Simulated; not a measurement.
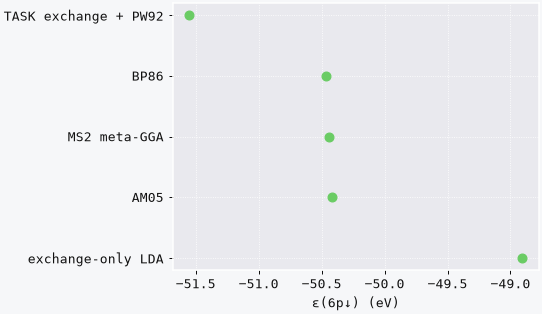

System: the californium ion Cf³⁺, configuration [Rn] 5f9 (high spin). All runs are scalar-relativistic, spin-polarised and spherical, computed with the in-house radial solver. The plot shows the eigenvalue (eV) of the 6p down orbital by 5 methods.

Q: How much do the methods differ, and in which order?

A: The deepest is TASK exchange + PW92 (−51.55) and the shallowest exchange-only LDA (−48.90), a spread of 2.65 eV. In order (eV): TASK exchange + PW92 (−51.55), BP86 (−50.46), MS2 meta-GGA (−50.44), AM05 (−50.42), exchange-only LDA (−48.90).

Time and hardware: 5 timed runs behind this took 0.34 to 0.43 s of wall time each (median 0.4 s), on one thread (processor not recorded).
